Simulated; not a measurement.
# Structure of WS₂

WS₂, cubic, space group Fm3̄m (No. 225), a = 5.801 Å. This is the relaxed structure, by PBEsol.

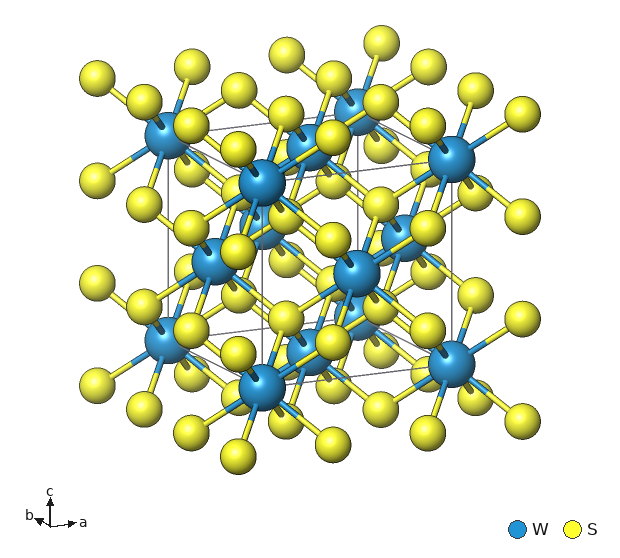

The frame is the conventional cell. Atoms beyond the cell are drawn where they complete the neighbours of those inside.

## Read from the plot

1. How many S atoms surround each W, and how are they arranged?
2. And seen from S: to which atoms is it bound?
3. Which formula do these two numbers give?

## Answers

1. Eight S, at the corners of a regular cube, 2.51 Å away.
2. To four W.
3. Each W has 8 bonds to S and each S has 4 to W, so there are 8/4 = 2 S for each W: WS₂.

The structure was constructed for the calculation and doesn't come from an experiment.

The run (cell relaxation, PBEsol, WS2, 3 atoms, k-mesh 12×12×12, cutoff 420 eV) took 8.2 s on 2 threads of Arm Neoverse V1, shared host.
